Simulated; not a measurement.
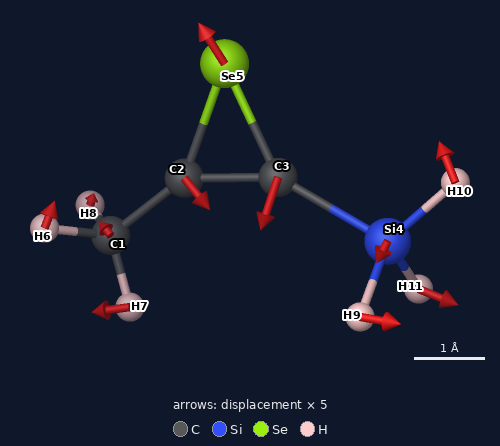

A relaxation of C₃H₆SeSi (coarse preliminary run). The starting structure is drawn; red arrows show the displacements, magnified 5 times. The two geometries are superimposed by the best rigid fit.

The picture is a ball-and-stick view, seen at a tilt.

The start comes from a force field.

Method: RKS PBE-D4/def2-SVP. (force threshold 0.03 eV/Å; at most 200 steps)

**What happened in the run?**

After 7 geometry steps the energy has fallen by 1.356 eV. Largest force component: 6.4 eV/Å at the start, 0.01 eV/Å at the end. C3 moves most after the best rigid fit: 0.16 Å. Largest moves by element: C 0.16 Å, Se 0.14 Å, H 0.13 Å, Si 0.07 Å. Among the contacts that change: C3–Se5 1.806 → 2.065 Å, C2–Se5 1.816 → 1.973 Å, C2–C3 1.433 → 1.305 Å, Si4–H10 1.394 → 1.499 Å. Bond angles that change, for instance: C1–C2–Se5 148.7° → 135.7°, C2–Se5–C3 46.6° → 37.6°, C3–C2–Se5 66.3° → 75.0°.

The run behind this (11 atoms in its input) took 9 s of wall time on 4 threads of Intel Xeon Platinum 8488C. The command was `dft run in.yaml --threads 4 --pin off --events-out ev --progress --plain --max-ram 10444MiB`. The host was shared, so the time is rough. The program was a development build.
